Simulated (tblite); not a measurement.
# One shape, several levels: C2H5Sn (SMILES C=[CH][SnH2])

Wanted: a comparison of 3 runs (IPEA1-xTB, GFN2-xTB, GFN1-xTB) of C2H5Sn. 

Program for the calculation: tblite 0.8.0.

17 further runs of the same task are left out: 17 set aside as unsound or not needed.

### 1 The structure to begin with

C2H5Sn: 8 atoms, total charge 0, spin state doublet. As SMILES, `C=[CH][SnH2]`. The C2–Sn3 distance was set to 3.825 Å, away from the relaxed value. At this shape a bond of the SMILES string is far longer than usual.

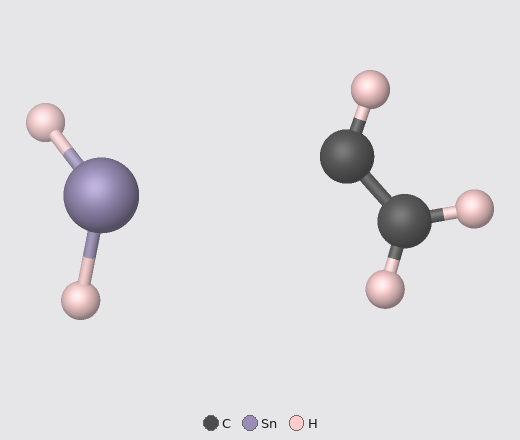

The structure, seen from a chosen angle (carbon dark grey, tin purple, hydrogen pink).

### 2 Energy and gradient at IPEA1-xTB (run 1)

Input file calc.py:

```python
import json
import numpy as np
from ase import Atoms
from ase.units import Bohr
from tblite.ase import TBLite
from ase.units import Debye

mol = Atoms(["C", "C", "Sn", "H", "H", "H", "H", "H"], positions=Bohr * np.array([
    [-3.270717, 4.451350, -1.386834],
    [-2.517283, 3.383844, 0.760462],
    [2.218349, -2.073596, 0.966595],
    [-2.622730, 3.801662, -3.223648],
    [-4.593903, 6.024547, -1.408566],
    [-3.208356, 4.132553, 2.545497],
    [2.326064, -3.418326, -1.991204],
    [1.318840, -4.282119, 3.174362],
]))
start = mol.get_positions()

mol.calc = TBLite(
    method="IPEA1-xTB",
    multiplicity=2,
    accuracy=0.1,
    spin_polarization=1.0,
)
print(f"Energy: {mol.get_potential_energy():.6f} eV")
print(f"Dipole: {np.linalg.norm(mol.get_dipole_moment()) / Debye:.4f} D")
print("Charges:", np.round(mol.get_charges(), 4))
print("Forces (eV/angstrom):")
for a, F in zip(mol, mol.get_forces()):
    print(f"{a.symbol:<2} {F[0]:11.6f} {F[1]:11.6f} {F[2]:11.6f}")
json.dump(dict(energy=mol.get_potential_energy(), forces=mol.get_forces().tolist(), dipole=mol.get_dipole_moment().tolist(), charges=mol.get_charges().tolist(),
               symbols=mol.get_chemical_symbols(), start=start.tolist(), final=mol.positions.tolist()), open("results.json", "w"))
```

Started as:

```
$ python calc.py
```

What it wrote:

```text
------------------------------------------------------------
  cycle        total energy    energy error   density error
------------------------------------------------------------
      1     -9.792180933512  -9.9380838E+00   3.1099455E-01
      2     -9.786866782698   5.3141508E-03   1.7897998E-01
      3     -9.441776064267   3.4509072E-01   2.6486315E-01
      4     -9.809012078765  -3.6723601E-01   4.8065707E-02
      5     -9.812094504227  -3.0824255E-03   3.7794525E-02
      6     -9.814571278481  -2.4767743E-03   1.9524505E-02
      7     -9.816399008758  -1.8277303E-03   3.3283193E-03
      8     -9.816390750585   8.2581729E-06   2.8382337E-03
      9     -9.816406074340  -1.5323755E-05   6.4200642E-04
     10     -9.816407356765  -1.2824255E-06   2.8460989E-04
     11     -9.816407590046  -2.3328053E-07   8.3468942E-05
     12     -9.816407598881  -8.8349754E-09   6.2711238E-05
     13     -9.816407606376  -7.4949540E-09   3.3541819E-06
     14     -9.816407606372   3.5047520E-12   3.6513805E-06
     15     -9.816407606391  -1.8628654E-11   4.8018003E-07
------------------------------------------------------------

 total:                                   0.007 sec
Energy: -267.118057 eV
Dipole: 0.6061 D
Charges: [-0.0617 -0.0588  0.0831  0.0372  0.0646  0.046  -0.0556 -0.0546]
Forces (eV/angstrom):
C     1.289467   -1.676853    1.137519
C    -1.321304    1.802616   -1.259890
Sn   -0.051932    1.826152    0.263825
H    -0.188175    0.206071    0.056256
H    -0.007604    0.022277   -0.016215
H     0.605796   -0.792164    0.102110
H    -0.258177   -0.767592    0.350009
H    -0.068071   -0.620506   -0.633614
```

Run time: 0.25 s. Hardware: 1 thread of Intel Xeon at 2.70GHz, shared host.

### 3 Energy and forces at GFN2-xTB (run 2)

Input file geom.xyz:

```xyz
8

C     -1.730789     2.355553    -0.733881
C     -1.332089     1.790653     0.402419
Sn     1.173900    -1.097300     0.511500
H     -1.387889     2.011753    -1.705881
H     -2.430989     3.188053    -0.745381
H     -1.697789     2.186853     1.347019
H      1.230900    -1.808900    -1.053700
H      0.697900    -2.266000     1.679800
```

Input file script.py:

```python
"""GFN2-xTB energy and gradient"""
import json
import numpy as np
from tblite.interface import Calculator
from tblite.interface import symbols_to_numbers

symbols = list(map(str, np.loadtxt("geom.xyz", skiprows=2, usecols=0, dtype=str, ndmin=1)))
numbers = np.array(symbols_to_numbers(symbols))
positions = np.loadtxt("geom.xyz", skiprows=2, usecols=(1, 2, 3), ndmin=2) / 0.5291772

tb = Calculator("GFN2-xTB", numbers, positions, charge=0, uhf=1)
tb.set("verbosity", 0)
tb.set("accuracy", 0.1)
tb.add("spin-polarization", 1.0)
res = tb.singlepoint()

print(f"Total energy: {res.get('energy') * 627.5095:.8f} kcal/mol")
eps = np.atleast_2d(res.get("orbital-energies")) * 27.211386
occ = np.atleast_2d(res.get("orbital-occupations"))
filled = occ.sum(axis=0) if eps.shape[0] == 1 else occ[0]
homo = np.nonzero(filled > 0.5)[0].max()
print("  MO   occupation   energy/eV")
for i in range(max(0, homo - 4), min(eps.shape[1], homo + 5)):
    print(f"{i + 1:4d} {filled[i]:10.4f} {eps[0, i]:12.4f}")
mu = res.get("dipole") * 2.541746
print(f"Dipole moment: {np.linalg.norm(mu):.4f} D, components " + " ".join(f"{c:.4f}" for c in mu))
q = res.get("charges")
g = res.get("gradient")
print("atom     charge      dE/dx        dE/dy        dE/dz   (Eh/bohr)")
for i, s in enumerate(symbols):
    print(f"{s:<2}{i + 1:<3} {q[i]:9.4f} {g[i, 0]:12.7f} {g[i, 1]:12.7f} {g[i, 2]:12.7f}")
print(f"gradient norm {np.linalg.norm(g):.6f} Eh/bohr")
out = {k: np.asarray(res.get(k)).tolist() for k in ("energy", "gradient", "charges", "dipole", "orbital-energies", "orbital-occupations")}
out.update(symbols=symbols, positions=(positions * 0.529177210903).tolist())
json.dump(out, open("results.json", "w"))
```

Started as:

```
$ python script.py
```

What it wrote:

```text
Total energy: -5509.59497964 kcal/mol
  MO   occupation   energy/eV
   5     1.0000     -12.8905
   6     1.0000     -11.8130
   7     1.0000     -11.6307
   8     1.0000     -10.3586
   9     1.0000     -10.0366
  10     0.0000      -7.3966
  11     0.0000      -6.2952
  12     0.0000      -4.7050
  13     0.0000      -4.5147
Dipole moment: 2.5793 D, components -0.1493 2.5734 0.0907
atom     charge      dE/dx        dE/dy        dE/dz   (Eh/bohr)
C 1     -0.0798   -0.0175255    0.0230300   -0.0180175
C 2     -0.0895    0.0231820   -0.0318389    0.0221991
Sn3      0.2107   -0.0059632   -0.0479747   -0.0088987
H 4      0.0577    0.0021897   -0.0019457   -0.0042088
H 5      0.0685   -0.0013832    0.0013292    0.0000018
H 6      0.0616   -0.0096911    0.0128395   -0.0002314
H 7     -0.1151    0.0029126    0.0207779    0.0132707
H 8     -0.1141    0.0062786    0.0237827   -0.0041154
gradient norm 0.084555 Eh/bohr
```

Run time: 0.17 s. Hardware: 1 thread of Intel Xeon at 2.70GHz, shared host.

### 4 Energy and forces at GFN1-xTB (run 3)

Input file xtb_job.py:

```python
import json
import numpy as np
from tblite.interface import Calculator
from tblite.interface import symbols_to_numbers

geometry = """
C     -1.730789     2.355553    -0.733881
C     -1.332089     1.790653     0.402419
Sn     1.173900    -1.097300     0.511500
H     -1.387889     2.011753    -1.705881
H     -2.430989     3.188053    -0.745381
H     -1.697789     2.186853     1.347019
H      1.230900    -1.808900    -1.053700
H      0.697900    -2.266000     1.679800
"""
lines = [l.split() for l in geometry.strip().splitlines()]
symbols = [l[0] for l in lines]
numbers = np.array(symbols_to_numbers(symbols))
positions = np.array([l[1:4] for l in lines], float) / 0.529177210903

calc = Calculator("GFN1-xTB", numbers, positions, charge=0, uhf=1)
calc.set("verbosity", 0)
calc.set("accuracy", 0.1)
sp = calc.singlepoint()

print(f"Total energy: {sp.get('energy') * 2625.4996:.8f} kJ/mol")
eps = np.atleast_2d(sp.get("orbital-energies")) * 27.211386
occ = np.atleast_2d(sp.get("orbital-occupations"))
filled = occ.sum(axis=0) if eps.shape[0] == 1 else occ[0]
homo = np.nonzero(filled > 0.5)[0].max()
print("  MO   occupation   energy/eV")
for i in range(max(0, homo - 4), min(eps.shape[1], homo + 5)):
    print(f"{i + 1:4d} {filled[i]:10.4f} {eps[0, i]:12.4f}")
mu = sp.get("dipole") * 2.541746
print(f"|mu|: {np.linalg.norm(mu):.4f} D, components " + " ".join(f"{c:.4f}" for c in mu))
q = sp.get("charges")
g = sp.get("gradient")
print("atom     charge      dE/dx        dE/dy        dE/dz   (Eh/bohr)")
for i, s in enumerate(symbols):
    print(f"{s:<2}{i + 1:<3} {q[i]:9.4f} {g[i, 0]:12.7f} {g[i, 1]:12.7f} {g[i, 2]:12.7f}")
print(f"gradient norm {np.linalg.norm(g):.6f} Eh/bohr")
out = {k: np.asarray(sp.get(k)).tolist() for k in ("energy", "gradient", "charges", "dipole", "orbital-energies", "orbital-occupations")}
out.update(symbols=symbols, positions=(positions * 0.529177210903).tolist())
json.dump(out, open("results.json", "w"))
```

Started as:

```
$ python xtb_job.py
```

What it wrote:

```text
Total energy: -24231.01730722 kJ/mol
  MO   occupation   energy/eV
   5     2.0000     -13.6248
   6     2.0000     -12.7280
   7     2.0000     -12.0741
   8     2.0000     -10.9111
   9     1.0000     -10.2102
  10     0.0000      -7.8726
  11     0.0000      -6.5603
  12     0.0000      -4.3784
  13     0.0000      -4.3665
|mu|: 1.4469 D, components 0.0381 1.4462 0.0263
atom     charge      dE/dx        dE/dy        dE/dz   (Eh/bohr)
C 1     -0.0662   -0.0185089    0.0245622   -0.0223517
C 2     -0.0834    0.0211340   -0.0290241    0.0253726
Sn3      0.1737   -0.0070558   -0.0503462   -0.0095146
H 4      0.0347    0.0019887   -0.0020893   -0.0011298
H 5      0.0566    0.0000551   -0.0003551    0.0006834
H 6      0.0347   -0.0079376    0.0106074   -0.0027453
H 7     -0.0752    0.0042456    0.0225017    0.0094666
H 8     -0.0748    0.0060789    0.0241434    0.0002188
gradient norm 0.086490 Eh/bohr
```

Run time: 0.18 s. Hardware: 1 thread of Intel Xeon at 2.70GHz, shared host.

### 5 All runs side by side

```csv
run,level,spin polarization,energy (Eh),dipole moment (D),largest force (eV/Å),wall time
1,IPEA1-xTB,1,-9.816408,0.61,2.566,0.25 s
2,GFN2-xTB,1,-8.780098,2.58,2.528,0.17 s
3,GFN1-xTB,–,-9.229107,1.45,2.660,0.18 s
```

### 6 What came out

| quantity | value |
| --- | --- |
| run 3: total energy | -9.22911 Eh |
| run 3: dipole moment | 1.45 D |
| run 3: HOMO energy (as the program lists it) | -10.21 eV |
| run 3: LUMO energy (as the program lists it) | -7.87 eV |
| run 3: largest force on an atom | 2.660 eV/Å |

**Reading.** The dipole moment (its size) runs from 0.61 D (IPEA1-xTB) to 2.58 D (GFN2-xTB). Force-field and semi-empirical energies have zeros of their own, so their totals don't compare. All runs together took 0.6 s, the longest 0.25 s.
